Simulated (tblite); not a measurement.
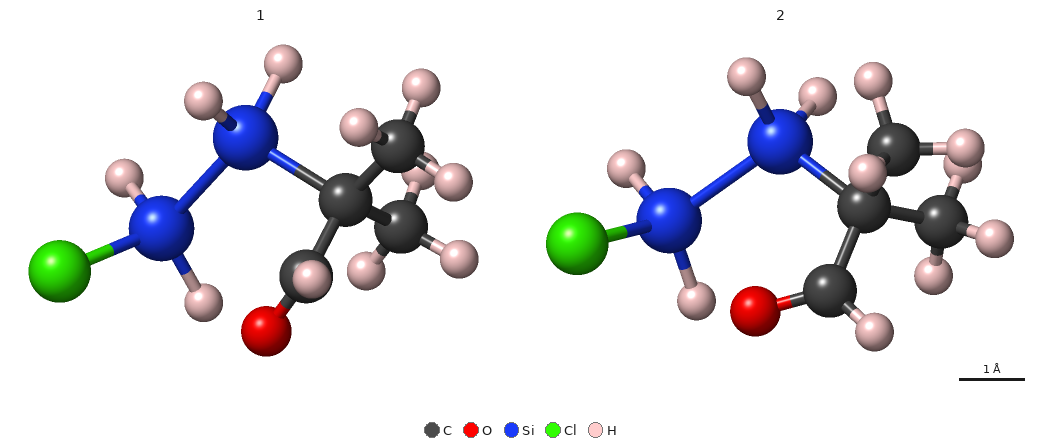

Two geometries of C4H11ClOSi2, drawn at one scale. One is the start of a relaxation, the other its converged end. Style: ball-and-stick. Shown at a tilt.

The calculation used GFN2-xTB geometry optimisation, gas phase (tblite 0.8.0). 

### Which of the two is the end point?

Structure 1 is the relaxed one. The energy falls by 79.7 kJ/mol in 164 geometry steps. An H atom moves most after the best rigid fit: 1.32 Å. Largest moves by element: H 1.32 Å, Cl 0.80 Å, O 0.58 Å, Si 0.41 Å, C 0.38 Å. Near-neighbour distances that change, for instance: O–Si 2.704 → 3.042 Å, Si–Si 2.231 → 2.319 Å, C–Si 1.867 → 1.947 Å, Cl–Si 2.096 → 2.016 Å. Bond angles that change, for instance: C–C–Si 112.4° → 102.6°, Si–Si–H 108.0° → 116.0°, C–C–Si 104.9° → 112.1°. Among other motions, groups turn about C–C by about 70°, C–C by about 40°, C–Si by about 35°.

The GFN2-xTB geometry optimisation behind this (19 atoms in its input) took 4.7 s of wall time on one thread of Intel Xeon at 2.5 GHz, with a peak memory of 0.18 GiB. The host was shared with other jobs, which can slow a run.
